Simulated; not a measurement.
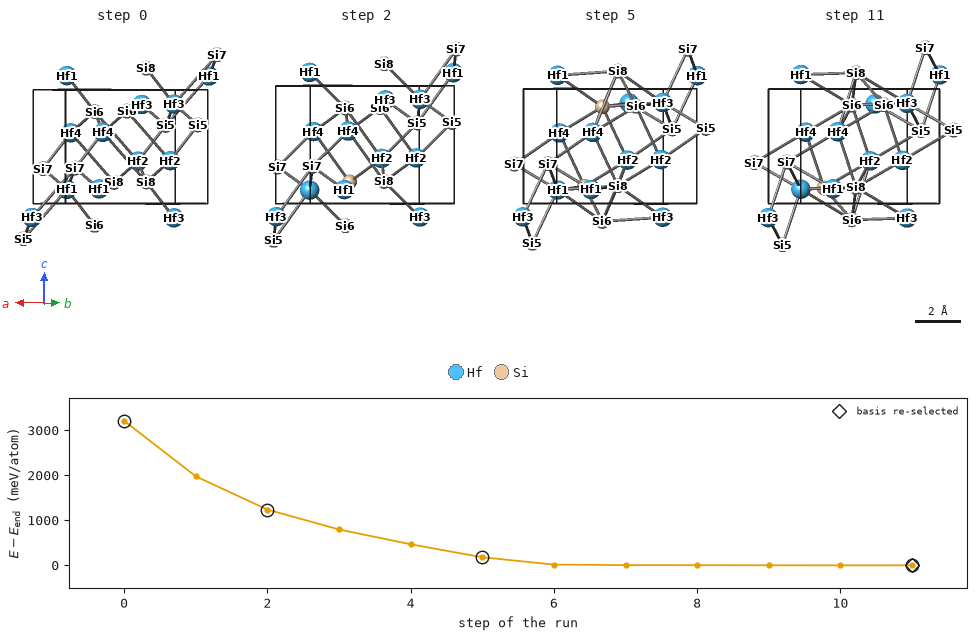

Frames of a relaxation of crystalline HfSi (a generated structure, set up in Pnma) (coarse preliminary run), marked on the history of the run. Style: ball-and-stick. Shown: the cell of the calculation, from a free direction.

Theory: DFT PBE+D3(BJ), scalar-relativistic, plane waves, PAW. Settings: plane-wave cutoff 420 eV; k-point mesh 4 × 6 × 4; occupations gaussian; smearing width 0.1 eV; no spin polarisation; cell and atoms relaxed; force threshold 0.05 eV/Å; at most 80 steps.

Q: What happens along the run?

A: Over 10 accepted moves (11 points after the start) the energy falls by 3212 meV per atom. Largest force component: 9.5 eV/Å at the start, 0.034 eV/Å at the end. The pressure goes from 61.39 to −0.15 GPa. The SCF was repeated once at an unchanged geometry on a basis and grid sized afresh for the cell, which shifted the energy by 0.1 meV per atom at most. The largest moves relative to the cell, 1.18 Å, are those of Si5, Si6, Si7 and Si8. Si5 goes along [−3 0 −1]. Largest moves by element: Si 1.18 Å, Hf 0.03 Å. The volume changes by −1.8 %, with a 7.002 → 6.844 Å (−2.3 %), b 3.754 → 3.743 Å (−0.3 %), c 5.164 → 5.204 Å (+0.8 %). Near-neighbour distances that change, for instance: Hf1–Si8 3.653 → 2.688 Å, Hf1–Si5 3.616 → 2.826 Å, Si5–Si7 3.231 → 2.447 Å, Hf1–Si6 2.124 → 2.876 Å. New bonds form, among them: Hf1–Si5 (3.62 → 2.83 Å), Hf1–Si8 (3.65 → 2.69 Å), Hf2–Si6 (3.62 → 2.83 Å), Hf2–Si7 (3.65 → 2.69 Å). Bond angles that change, for instance: Hf1–Si6–Hf2 176.5° → 138.4°, Hf4–Si6–Hf4 122.5° → 88.3°, Si8–Hf2–Si8 122.5° → 88.3°. The space group stays Pnma (No. 62). From step 0 to 2: Si atoms move most (0.36 Å), volume +12.8 %, energy −1973 meV per atom. From step 2 to 5: Si atoms move most (0.57 Å), volume −8.5 %, energy −1060 meV per atom. From step 5 to 11: Si atoms move most (0.27 Å), volume −4.9 %, energy −180 meV per atom.

Timing: the PBE+D3(BJ) cell relaxation behind this (8 atoms in its input) took 91 s (wall time) on 4 threads of Arm Neoverse V1, with a peak memory of 0.7 GiB. The command was `dft run input.yaml --threads 4 --pin off --max-ram 9216MiB --backend cpu --events-out ev --progress --plain --runs-dir out`. The host was shared, so the time is rough. The program was a development build.
